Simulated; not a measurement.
# Run report: Gd3AlF, single-point calculation (part 1 of 3)

- system: Gd3AlF (Pmmm, 5 atoms in the cell)
- method: DFT PBE, scalar-relativistic, plane waves, PAW, spin-polarised

The structure was made by a generator, so it may or may not be a known phase. Figures and captions count atoms from 1; the log counts them from 0 in places.

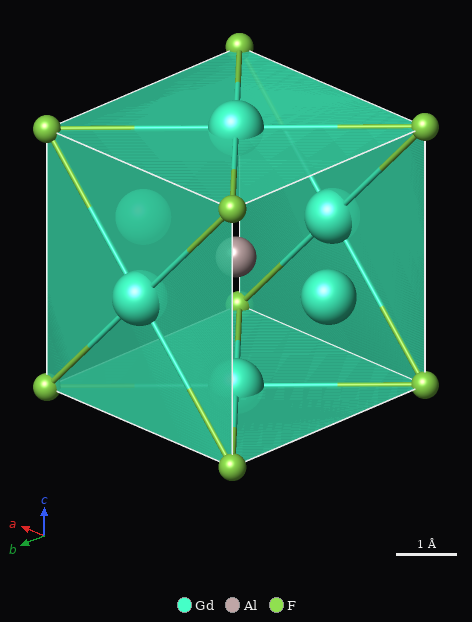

*The input geometry (polyhedral view of the cell of the calculation, seen at an oblique angle; polyhedra are completed across the faces of the cell).*

## Results in brief

- outcome: converged
- space group (tolerance 0.01 Å): Pmmm (47)
- electrons treated: 64
- free energy: −29332.8167 eV
- Fermi energy: 14.329 eV
- gap on the k-point mesh: none (metallic)
- net moment of the cell: 7.47 μB
- integrated absolute moment: 21.83 μB
- pressure: 41.79 GPa
- largest force (length of the vector): under 0.001 eV/Å
- hardware: 1 thread of Arm Neoverse V2, 24 GiB of memory available, shared host
- wall time: 53 s
- peak memory: 0.51 GiB

## Remarks

The cell is under a pressure of 42 GPa at this level, so it is not at its equilibrium volume.

## Input
```yaml
crystal:
  lattice:
    - [4.45070034, 0.0, 0.0]
    - [0.0, 4.59427132, 0.0]
    - [0.0, 0.0, 4.83661909]
  atoms:
    - { symbol: Gd, position: [0.0, 0.5, 0.5], spin: 7.0 }
    - { symbol: Gd, position: [0.5, 0.5, 0.0], spin: -7.0 }
    - { symbol: Gd, position: [0.5, 0.0, 0.5], spin: 7.0 }
    - { symbol: Al, position: [0.5, 0.5, 0.5] }
    - { symbol: F, position: [0.0, 0.0, 0.0] }
basis:
  ecutwfc: 420
kpoints:
  mp_grid: { grid: [4, 4, 4] }
hamiltonian:
  xc: pbe
scf:
  occupations: { method: gaussian, width: 0.1 }
  lower_state_search: "off"
output:
  forces: true
  stress: true
  eigenvalues: true
  populations: true
magnetization:
  spin_polarized: true
```

Launch command:
```bash
dft run input.yaml --threads 1 --pin off --max-ram 2560MiB --backend cpu --events-out ev --progress --plain --runs-dir out
```

## What the program printed
```
Gd: projections on atomic orbitals take those of the free atom [Kr 4d10] 4f7 5s2 5p6 5d1 6s2, of charge +0.00 (hamiltonian.pseudopotentials.projection_atoms); the dataset's partial waves leave at most 2.5e-4 of an orbital's norm unspanned inside its sphere
Engine: dft, aarch64-unknown-linux-gnu
Pseudopotentials: kind: paw
Pseudopotential: Gd, paw, valence charge 18, recommended cutoff 420 eV (normal), Gd.paw
Pseudopotential: Al, paw, valence charge 3, recommended cutoff 420 eV (normal), Al.paw
Pseudopotential: F, paw, valence charge 7, recommended cutoff 420 eV (normal), F.paw
Functional definition: PBE
  parameter kappa = 0.804
  parameter beta = 0.06672455060314922
  exchange = pbe_x(kappa = kappa, mu = beta*pi^2/3)
  correlation = pbe_c(beta = beta)
Crystal: 5 atoms, lattice volume = 98.898 Å³
Basis set: ecut = 420 eV, 1945 PW (Γ), exchange–correlation on 60×64×72 points (8 copies of the dense FFT grid, shifted against one another)
Bands: 51, of which v1, the nominal top of the filled ones, is band 32 counted from 1 (31 counted from 0)
Symmetry: 8 space group operations
Space group: Pmmm (ITA 47), of the structure as read, at distance tolerance 4.6e-5 Å
Magnetic group: BNS 47.249 (UNI 347), of the structure as read, at distance tolerance 4.6e-5 Å
k-points: 27 of 64
Non-local potential: Gd, projectors of the file, l = 0: 3, l = 1: 2, l = 2: 2, l = 3: 3
Non-local potential: Al, projectors of the file, l = 0: 2, l = 1: 2, l = 2: 1
Non-local potential: F, projectors of the file, l = 0: 2, l = 1: 2, l = 2: 1
PAW form: soft (Blöchl's): semilocal exchange-correlation on the pseudo side does not see the compensation charge
PAW one-centre angular grid: Gd, 590 points (default); XC on 64 Gauss nodes
PAW one-centre angular grid: Al, 110 points (default); XC on 64 Gauss nodes
PAW one-centre angular grid: F, 110 points (default); XC on 64 Gauss nodes
Initial density: superposition of atomic densities (chi_scale 0.1, normalization cell, long waves kept (reshape's long-wave potential 0.06 eV rms))
Starting moments: Σ|m| = 21 μB on 3 of 5 sites
Initial wavefunctions: pseudopotential atomic-orbital guess
Functional: x = pbe(κ = 0.804, μ = 0.2195149727645171), c = pbe(β = 0.06672455060314922)
```
